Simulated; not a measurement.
# Current against voltage: (C≡C)2 chain with direct metal-carbon ends, between Al atomic chains, part 2 of 3

Is the junction ohmic, and where does the voltage drop?

DFT PBE, plane waves, PAW; relaxation of a junction, electrodes held but for their tips (the session's first sound run).

So far: Starting point; Relaxation of the scattering region.

**2. Relaxation of the scattering region (continued)**

The steps of the relaxation:

| step | energy less that of the first step (eV) | largest force component (eV/Å) |
| --- | --- | --- |
| 1 | 0.0000 | 8.8110 |
| 2 | -0.6772 | 3.6490 |
| 3 | -0.7679 | 1.3062 |
| 4 | -0.8100 | 0.1297 |
| 5 | -0.8111 | 0.0730 |
| 6 | -0.8115 | 0.0015 |

Forces are held to the 16 operations that the run works with; a distortion that breaks them can't arise in this run.

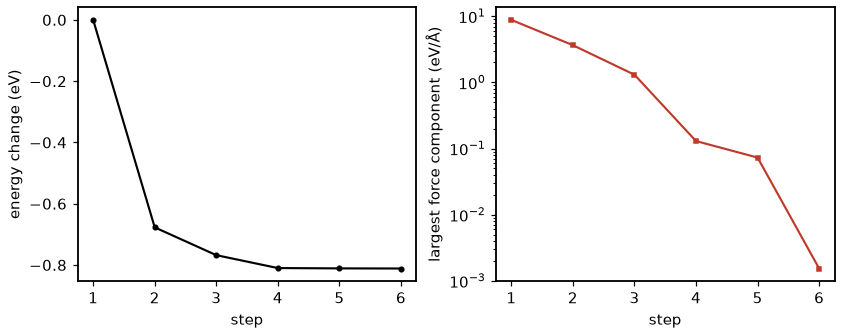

Energy and largest force along the relaxation.

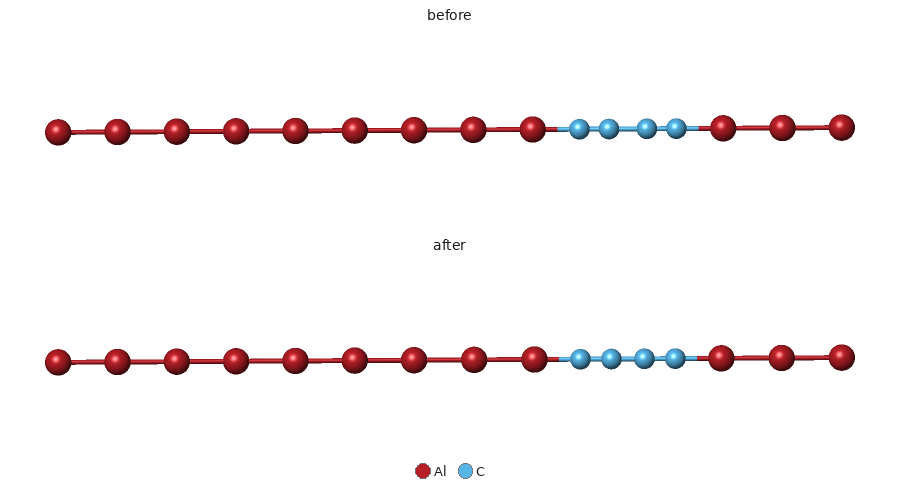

Before and after, at one scale. Drawn is a stretch of 32 Å of the 85 Å that the atoms span along c, seen along the normal of the bc plane.

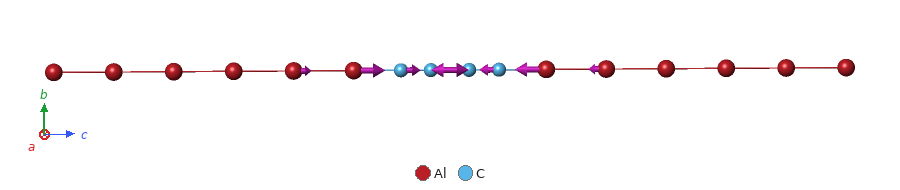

Displacements in the relaxation, exaggerated; the longest in the cell stands for 0.10 Å. Drawn is a stretch of 32 Å of the 85 Å that the atoms span along c, seen along the normal of the bc plane.

The atoms that moved most (Å):

| atom | dx | dy | dz | length |
| --- | --- | --- | --- | --- |
| C20 | 0.000 | 0.000 | -0.099 | 0.099 |
| C19 | 0.000 | 0.000 | 0.099 | 0.099 |
| Al17 | 0.000 | 0.000 | 0.075 | 0.075 |
| Al22 | 0.000 | 0.000 | -0.075 | 0.075 |
| C18 | 0.000 | 0.000 | 0.043 | 0.043 |
| C21 | 0.000 | 0.000 | -0.043 | 0.043 |
| Al16 | 0.000 | 0.000 | 0.033 | 0.033 |
| Al23 | 0.000 | 0.000 | -0.033 | 0.033 |

Numbers from this step:

```
energy at zero smearing : -19202.0785 eV
```

The largest force component on a free atom ends at 0.002 eV/Å, under the limit of 0.07. The apex atoms end 7.59 Å apart, and their nearest bridge atoms lie at 1.87 Å (Al–C) and 1.87 Å (Al–C).

**3. The sweep under bias**

This step: DFT PBE, plane waves, PAW; current against voltage, self-consistent under bias.

Vacuum beyond both ends lets the two leads hold different Fermi levels, and the density is solved anew at each bias. Each lead has 17 atoms, since a wire screens slowly.

Contents of input.yaml:

```yaml
crystal:
  lattice:
    - [6.0, 0.0, 0.0]
    - [0.0, 6.0, 0.0]
    - [0.0, 0.0, 98.8621785951]
  atoms:
    - { symbol: Al, position: [0.5, 0.5, -2.0e-10] }
    - { symbol: Al, position: [0.5, 0.5, 0.0243773708] }
    - { symbol: Al, position: [0.5, 0.5, 0.0487547418] }
    - { symbol: Al, position: [0.5, 0.5, 0.0731321128] }
    - { symbol: Al, position: [0.5, 0.5, 0.0975094838] }
    - { symbol: Al, position: [0.5, 0.5, 0.1218868548] }
    - { symbol: Al, position: [0.5, 0.5, 0.1462642258] }
    - { symbol: Al, position: [0.5, 0.5, 0.1706415968] }
    - { symbol: Al, position: [0.5, 0.5, 0.1950189678] }
    - { symbol: Al, position: [0.5, 0.5, 0.2193963388] }
    - { symbol: Al, position: [0.5, 0.5, 0.2437737093] }
    - { symbol: Al, position: [0.5, 0.5, 0.2681510803] }
    - { symbol: Al, position: [0.5, 0.5, 0.2925284513] }
    - { symbol: Al, position: [0.5, 0.5, 0.3169058223] }
    - { symbol: Al, position: [0.5, 0.5, 0.3412831933] }
    - { symbol: Al, position: [0.5, 0.5, 0.3659915202] }
    - { symbol: Al, position: [0.5, 0.5, 0.3907963175] }
    - { symbol: C, position: [0.5, 0.5, 0.4097007029] }
    - { symbol: C, position: [0.5, 0.5, 0.4224054825] }
    - { symbol: C, position: [0.5, 0.5, 0.4359832341] }
    - { symbol: C, position: [0.5, 0.5, 0.4486880137] }
    - { symbol: Al, position: [0.5, 0.5, 0.4675923991] }
    - { symbol: Al, position: [0.5, 0.5, 0.4923971963] }
    - { symbol: Al, position: [0.5, 0.5, 0.5171055233] }
    - { symbol: Al, position: [0.5, 0.5, 0.5414828943] }
    - { symbol: Al, position: [0.5, 0.5, 0.5658602653] }
    - { symbol: Al, position: [0.5, 0.5, 0.5902376363] }
    - { symbol: Al, position: [0.5, 0.5, 0.6146150073] }
    - { symbol: Al, position: [0.5, 0.5, 0.6389923778] }
    - { symbol: Al, position: [0.5, 0.5, 0.6633697488] }
    - { symbol: Al, position: [0.5, 0.5, 0.6877471198] }
    - { symbol: Al, position: [0.5, 0.5, 0.7121244908] }
    - { symbol: Al, position: [0.5, 0.5, 0.7365018618] }
    - { symbol: Al, position: [0.5, 0.5, 0.7608792328] }
    - { symbol: Al, position: [0.5, 0.5, 0.7852566038] }
    - { symbol: Al, position: [0.5, 0.5, 0.8096339748] }
    - { symbol: Al, position: [0.5, 0.5, 0.8340113458] }
    - { symbol: Al, position: [0.5, 0.5, 0.8583887168] }
kpoints:
  mp_grid: { grid: [1, 1, 1] }
scf:
  occupations: { method: fermi_dirac, width: 0.1 }
hamiltonian:
  xc: pbe
output:
  current_voltage:
    leads: [[10, 11], [26, 27]]
    bias: [0.4, 0.8, 1.2, 1.6]
    electrode_ends: [16, 21]
    kmesh: [1, 1]
  write_potential: true
  write_density: true
  volumetric_format: npy
basis:
  ecutwfc: "340 eV"
```

Command:

```sh
$ dft run input.yaml --threads 4 --pin off --max-ram 16384MiB --backend cpu --events-out ev --progress --plain --runs-dir out
```

Numbers of over 12 decimals in the logs are rounded to 6 here.

The program printed:

```text
[...]
Crystal: 38 atoms, lattice volume = 3559.038 Å³
Basis set: ecut = 340 eV, 50429 PW (Γ)
Bands: 97, of which v1, the nominal top of the filled ones, is band 59 counted from 1 (58 counted from 0)
Symmetry: 16 space group operations
[...]
k-points: 1
[...]
SCF iter   1: F=—  HF=-19203.267596 eV  |F-HF|=—  |Δ(HF+E_count)|=         —  Δρ=4.10e-3  dr2=2.48e1  ethr=1.77e-3  ⟨swp⟩=9.0  Hψ=574  notcnv=0
[...]
SCF iter  11: F=-19202.942173 eV  HF=-19202.942173 eV  |F-HF|=3.46e-8  |Δ(HF+E_count)|=   8.45e-9  Δρ=6.41e-7  dr2=5.56e-8  ethr=8.47e-11  ⟨swp⟩=27.0  Hψ=371  notcnv=0
SCF 1 converged in 11 iterations: F = -19202.942173 eV  dr2 = 5.56e-8
[...]
bias +0 V, iteration  1: dr2 6.95e0 eV, mean Fermi level -1.7256 eV
bias +0 V, iteration  2: dr2 9.06e-1 eV, mean Fermi level -1.7011 eV
bias +0 V, iteration  3: dr2 1.07e-1 eV, mean Fermi level -1.7203 eV
bias +0 V, iteration  4: dr2 1.75e-2 eV, mean Fermi level -1.7131 eV
bias +0 V, iteration  5: dr2 1.74e-3 eV, mean Fermi level -1.7139 eV
bias +0 V, iteration  6: dr2 2.47e-4 eV, mean Fermi level -1.7142 eV
bias +0 V, iteration  7: dr2 1.38e-4 eV, mean Fermi level -1.7142 eV
bias +0 V, iteration  8: dr2 3.53e-6 eV, mean Fermi level -1.7141 eV
bias +0 V, iteration  9: dr2 1.24e-6 eV, mean Fermi level -1.7141 eV
bias +0 V, iteration 10: dr2 1.26e-6 eV, mean Fermi level -1.7140 eV
bias +0 V, iteration 11: dr2 5.72e-7 eV, mean Fermi level -1.7140 eV
bias +0 V, iteration 12: dr2 5.17e-8 eV, mean Fermi level -1.7140 eV
bias +0.4 V, iteration  1: dr2 1.46e2 eV, mean Fermi level -1.6971 eV
bias +0.4 V, iteration  2: dr2 2.11e1 eV, mean Fermi level -1.7038 eV
bias +0.4 V, iteration  3: dr2 1.07e0 eV, mean Fermi level -1.6973 eV
bias +0.4 V, iteration  4: dr2 2.45e-1 eV, mean Fermi level -1.7012 eV
bias +0.4 V, iteration  5: dr2 7.45e-2 eV, mean Fermi level -1.6989 eV
bias +0.4 V, iteration  6: dr2 1.80e-2 eV, mean Fermi level -1.7008 eV
bias +0.4 V, iteration  7: dr2 1.84e-3 eV, mean Fermi level -1.7000 eV
bias +0.4 V, iteration  8: dr2 5.07e-4 eV, mean Fermi level -1.7004 eV
bias +0.4 V, iteration  9: dr2 7.73e-4 eV, mean Fermi level -1.7004 eV
bias +0.4 V, iteration 10: dr2 6.09e-5 eV, mean Fermi level -1.7004 eV
bias +0.4 V, iteration 11: dr2 6.85e-5 eV, mean Fermi level -1.7004 eV
bias +0.4 V, iteration 12: dr2 2.73e-6 eV, mean Fermi level -1.7004 eV
bias +0.4 V, iteration 13: dr2 6.00e-7 eV, mean Fermi level -1.7004 eV
bias +0.4 V, iteration 14: dr2 8.55e-7 eV, mean Fermi level -1.7004 eV
bias +0.4 V, iteration 15: dr2 2.52e-7 eV, mean Fermi level -1.7004 eV
bias +0.4 V, iteration 16: dr2 3.62e-8 eV, mean Fermi level -1.7004 eV
bias +0.8 V, iteration  1: dr2 3.75e1 eV, mean Fermi level -1.6625 eV
bias +0.8 V, iteration  2: dr2 1.02e1 eV, mean Fermi level -1.6894 eV
bias +0.8 V, iteration  3: dr2 1.79e0 eV, mean Fermi level -1.6778 eV
bias +0.8 V, iteration  4: dr2 8.39e-1 eV, mean Fermi level -1.6792 eV
bias +0.8 V, iteration  5: dr2 5.31e-2 eV, mean Fermi level -1.6785 eV
bias +0.8 V, iteration  6: dr2 1.17e-2 eV, mean Fermi level -1.6787 eV
bias +0.8 V, iteration  7: dr2 7.27e-3 eV, mean Fermi level -1.6780 eV
bias +0.8 V, iteration  8: dr2 2.33e-3 eV, mean Fermi level -1.6784 eV
bias +0.8 V, iteration  9: dr2 2.34e-3 eV, mean Fermi level -1.6786 eV
bias +0.8 V, iteration 10: dr2 8.37e-4 eV, mean Fermi level -1.6786 eV
bias +0.8 V, iteration 11: dr2 5.05e-5 eV, mean Fermi level -1.6786 eV
bias +0.8 V, iteration 12: dr2 4.32e-6 eV, mean Fermi level -1.6785 eV
bias +0.8 V, iteration 13: dr2 5.16e-6 eV, mean Fermi level -1.6786 eV
bias +0.8 V, iteration 14: dr2 3.86e-7 eV, mean Fermi level -1.6785 eV
bias +0.8 V, iteration 15: dr2 3.98e-7 eV, mean Fermi level -1.6785 eV
bias +0.8 V, iteration 16: dr2 1.02e-7 eV, mean Fermi level -1.6785 eV
bias +0.8 V, iteration 17: dr2 8.52e-8 eV, mean Fermi level -1.6786 eV
bias +1.2 V, iteration  1: dr2 2.60e1 eV, mean Fermi level -1.6481 eV
bias +1.2 V, iteration  2: dr2 2.31e1 eV, mean Fermi level -1.6814 eV
bias +1.2 V, iteration  3: dr2 7.12e0 eV, mean Fermi level -1.6728 eV
bias +1.2 V, iteration  4: dr2 9.33e-1 eV, mean Fermi level -1.6742 eV
bias +1.2 V, iteration  5: dr2 2.21e-1 eV, mean Fermi level -1.6719 eV
bias +1.2 V, iteration  6: dr2 2.25e-2 eV, mean Fermi level -1.6713 eV
bias +1.2 V, iteration  7: dr2 2.38e-3 eV, mean Fermi level -1.6707 eV
bias +1.2 V, iteration  8: dr2 2.03e-3 eV, mean Fermi level -1.6703 eV
bias +1.2 V, iteration  9: dr2 7.35e-4 eV, mean Fermi level -1.6702 eV
bias +1.2 V, iteration 10: dr2 1.36e-4 eV, mean Fermi level -1.6703 eV
bias +1.2 V, iteration 11: dr2 1.37e-4 eV, mean Fermi level -1.6703 eV
bias +1.2 V, iteration 12: dr2 8.12e-6 eV, mean Fermi level -1.6703 eV
bias +1.2 V, iteration 13: dr2 4.32e-6 eV, mean Fermi level -1.6703 eV
bias +1.2 V, iteration 14: dr2 3.55e-6 eV, mean Fermi level -1.6703 eV
bias +1.2 V, iteration 15: dr2 2.67e-6 eV, mean Fermi level -1.6703 eV
bias +1.2 V, iteration 16: dr2 3.78e-7 eV, mean Fermi level -1.6703 eV
bias +1.2 V, iteration 17: dr2 3.96e-7 eV, mean Fermi level -1.6703 eV
bias +1.2 V, iteration 18: dr2 1.42e-7 eV, mean Fermi level -1.6703 eV
bias +1.2 V, iteration 19: dr2 3.35e-8 eV, mean Fermi level -1.6703 eV
bias +1.6 V, iteration  1: dr2 3.47e0 eV, mean Fermi level -1.6467 eV
bias +1.6 V, iteration  2: dr2 3.34e0 eV, mean Fermi level -1.6612 eV
bias +1.6 V, iteration  3: dr2 1.41e0 eV, mean Fermi level -1.6555 eV
bias +1.6 V, iteration  4: dr2 7.51e-1 eV, mean Fermi level -1.6616 eV
bias +1.6 V, iteration  5: dr2 3.11e-2 eV, mean Fermi level -1.6655 eV
bias +1.6 V, iteration  6: dr2 3.66e-2 eV, mean Fermi level -1.6631 eV
bias +1.6 V, iteration  7: dr2 7.11e-4 eV, mean Fermi level -1.6638 eV
bias +1.6 V, iteration  8: dr2 1.89e-3 eV, mean Fermi level -1.6636 eV
bias +1.6 V, iteration  9: dr2 3.73e-4 eV, mean Fermi level -1.6637 eV
bias +1.6 V, iteration 10: dr2 2.02e-4 eV, mean Fermi level -1.6635 eV
bias +1.6 V, iteration 11: dr2 7.55e-5 eV, mean Fermi level -1.6636 eV
bias +1.6 V, iteration 12: dr2 3.06e-5 eV, mean Fermi level -1.6635 eV
bias +1.6 V, iteration 13: dr2 3.54e-5 eV, mean Fermi level -1.6635 eV
bias +1.6 V, iteration 14: dr2 2.06e-5 eV, mean Fermi level -1.6635 eV
bias +1.6 V, iteration 15: dr2 1.10e-5 eV, mean Fermi level -1.6635 eV
bias +1.6 V, iteration 16: dr2 5.94e-6 eV, mean Fermi level -1.6635 eV
bias +1.6 V, iteration 17: dr2 6.49e-6 eV, mean Fermi level -1.6634 eV
bias +1.6 V, iteration 18: dr2 2.33e-6 eV, mean Fermi level -1.6634 eV
bias +1.6 V, iteration 19: dr2 2.92e-7 eV, mean Fermi level -1.6634 eV
bias +1.6 V, iteration 20: dr2 1.41e-7 eV, mean Fermi level -1.6634 eV
bias +1.6 V, iteration 21: dr2 1.40e-7 eV, mean Fermi level -1.6634 eV
bias +1.6 V, iteration 22: dr2 1.44e-7 eV, mean Fermi level -1.6634 eV
bias +1.6 V, iteration 23: dr2 5.31e-8 eV, mean Fermi level -1.6634 eV
transmission: 6 of 50 steps passed
transmission: 14 of 50 steps passed
[...]
transmission: 50 of 50 steps passed
WARN: The output density's exchange-correlation potential varies sharply where the density is thin. Do not read a vacuum level from v_tot or v_xc, or from such a field of the output density. On a cell that repeats whose density bears no net charge and no dipole along the vacuum's axis use v_es (v_loc + v_h of the components); under efield.dipole_correction with no amplitude use v_es + v_field, which holds any externa [...]
SCF converged after 11 iterations
Free energy (F): -19202.942173 eV
[...]
Internal energy: -19201.215784 eV  (E = F + TS)
E sigma→0 (E₀):  -19202.078979 eV
Entropy (-TS):   -1.726388 eV (-45.431 meV/atom)
Fermi energy:    -1.729484 eV
[...]
--- Band table (eV) ---
  k-point 0: bands = [... 55 lower, -1.8461, -1.8461, -1.8031, -1.8031, -1.6986, -1.6986, -1.6407, -1.6407, ... 34 higher]
--- Current–voltage curve ---
  leads      : [10, 11] from 98.86 to 132.60 and [26, 27] from 149.98 to 183.72 Å, reservoirs outside 120.33 and 162.25
  electrodes : end at 137.50 and 145.09 Å
  density    : 229 bands, filled at a thermal energy of 2.585e-2 eV; current at 300 K
  bias (V)   current (A)   every other point   every other energy   edges, levels   drop (V)   electrons moved   misfit (meV)   iterations
        +0      0.0000e0                   -             0.0000e0        0.0000e0     +0.000            0.00e0           21.8   12
      +0.4     4.3920e-5                   -            4.3920e-5      7.1125e-10     +0.097           6.41e-3           21.8   16
      +0.8     6.5846e-5                   -            6.5846e-5        0.0000e0     +0.392           1.66e-2           18.5   17
[...]
At 0 V the conductance is 1.2727e-4 S, 3.5353e14 S/m².
```

Wall time 11 min (4 threads of Arm Neoverse V1, shared host); peak memory 3.4 GiB.

Reading the cycles: dr2 is the Hartree energy of the density residual (eV), the measure of convergence; HF is the Harris–Foulkes estimate of the energy, which meets the free energy F at convergence.

This step gave:

| Item | Value |
| --- | --- |
| conductance at zero bias | 1.643 G₀ |
| current at the highest bias | 86.55 μA |
| largest misfit of the leads | 21.81 meV |

Cell area 36.000 Å^2. Current through one cell against bias:

| bias (V) | current through one cell (μA) |
| --- | --- |
| 0.000 | 0 |
| 0.400 | 43.9 |
| 0.800 | 65.8 |
| 1.200 | 74.1 |
| 1.600 | 86.6 |

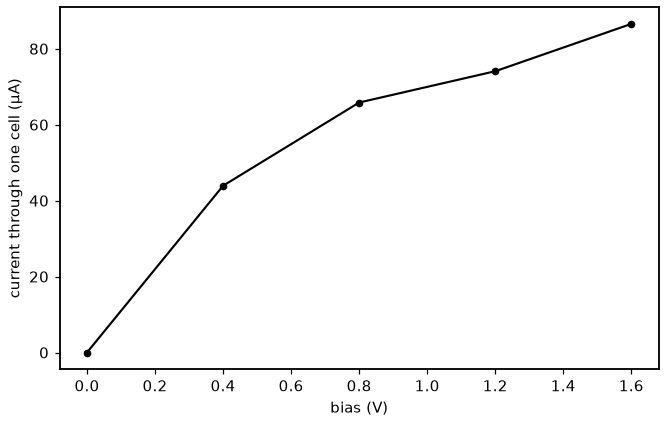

Current through one cell against bias.

Bias 0 V. Table of transmission and channels at 0 V by energy, zero at the mean Fermi level:

| energy (eV) | transmission | channels, lower lead | channels, upper lead |
| --- | --- | --- | --- |
| -0.259 | 0.722 | 2 | 2 |
| -0.233 | 0.796 | 2 | 2 |
| -0.207 | 0.902 | 2 | 2 |
| -0.181 | 1.03 | 2 | 2 |
| -0.155 | 1.18 | 2 | 2 |
| -0.129 | 1.33 | 2 | 2 |
| -0.103 | 1.46 | 2 | 2 |
| -0.078 | 1.56 | 2 | 2 |
| -0.052 | 1.62 | 2 | 2 |
| -0.026 | 1.66 | 2 | 2 |
| 0.000 | 1.67 | 2 | 2 |
| 0.026 | 1.67 | 2 | 2 |
| 0.052 | 1.65 | 2 | 2 |
| 0.078 | 1.62 | 2 | 2 |
| 0.103 | 1.59 | 2 | 2 |
| 0.129 | 1.55 | 2 | 2 |
| 0.155 | 1.52 | 2 | 2 |
| 0.181 | 1.49 | 2 | 2 |
| 0.207 | 1.47 | 2 | 2 |
| 0.233 | 1.46 | 2 | 2 |
| 0.259 | 1.45 | 2 | 2 |

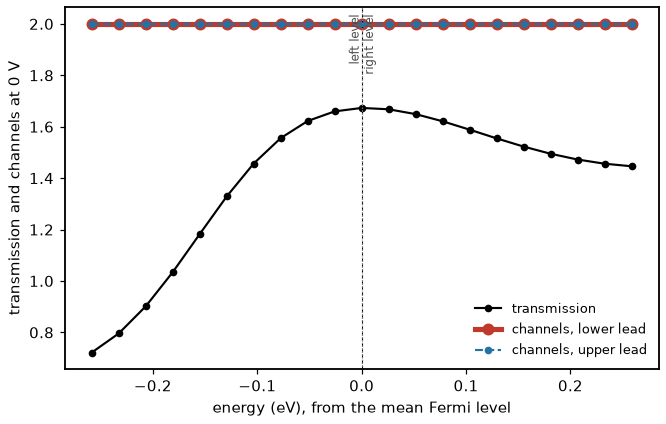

Transmission and channels at 0 V against energy.

Bias 0.8 V. The transmission and channels at 0.8 V by energy, zero at the mean Fermi level:

| energy (eV) | transmission | channels, lower lead | channels, upper lead |
| --- | --- | --- | --- |
| -0.595 | 0 | 0 | 2 |
| -0.491 | 0 | 0 | 2 |
| -0.388 | 0 | 0 | 2 |
| -0.310 | 0 | 0 | 2 |
| -0.207 | 1.02 | 2 | 2 |
| -0.103 | 1.13 | 2 | 2 |
| 0.000 | 1.16 | 2 | 2 |
| 0.103 | 1.32 | 2 | 2 |
| 0.207 | 1.52 | 2 | 2 |
| 0.310 | 1.66 | 2 | 2 |
| 0.388 | 1.71 | 2 | 3 |
| 0.491 | 1.73 | 2 | 3 |
| 0.595 | 1.76 | 2 | 3 |

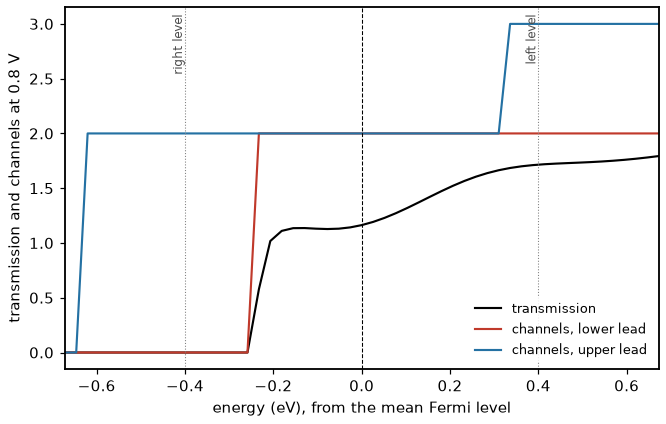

Transmission and channels at 0.8 V against energy.

[end of part 2 of 3]

[Logs are printed without paths, hosts, clocks, repeated set-up lines and the standing remarks that a program may print on its own settings, such as how far it seeks lower states.]

[Hosts, paths, dates, database ids (printed as entryN), source tags and the programs' standing remarks are cut or masked in the printed files.]
